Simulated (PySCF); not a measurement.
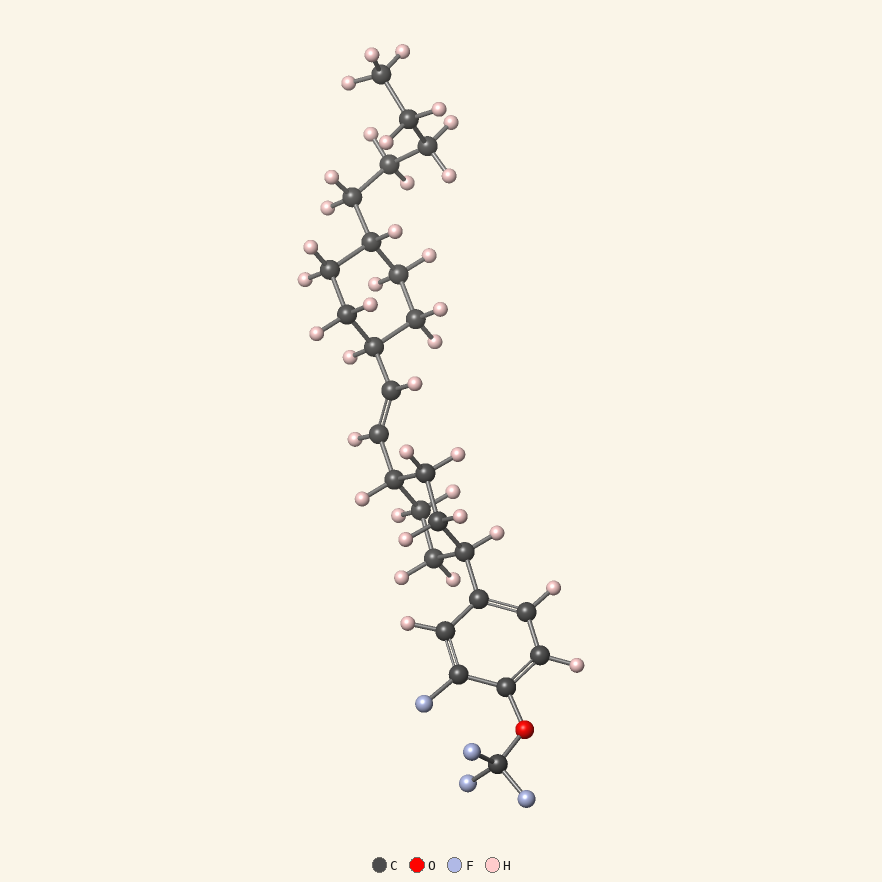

The geometry was computed by an optimisation with GFN2-xTB. No frequency run is at hand to confirm it as a minimum. Method: PBE/6-31G*, gas phase (PySCF 2.14.0). Excitations: vertical, linear response.

Q: Estimate the mean static polarisability.

A: 285.8 bohr³.

Q: What is the LUMO energy (Kohn–Sham orbital)?

A: −1.15 eV.

Q: Give the brightest of the 5 lowest singlets at this level.

A: 4.99 eV.

Q: Estimate the lowest vertical singlet excitation.

A: 4.41 eV.

Time and hardware: the TDDFT PBE/6-31G* run behind this (67 atoms in its input) needed 88 s of wall time on 2 threads of Arm Neoverse N1, with a peak memory of 1.5 GiB. The host was shared with other jobs, which can slow a run.
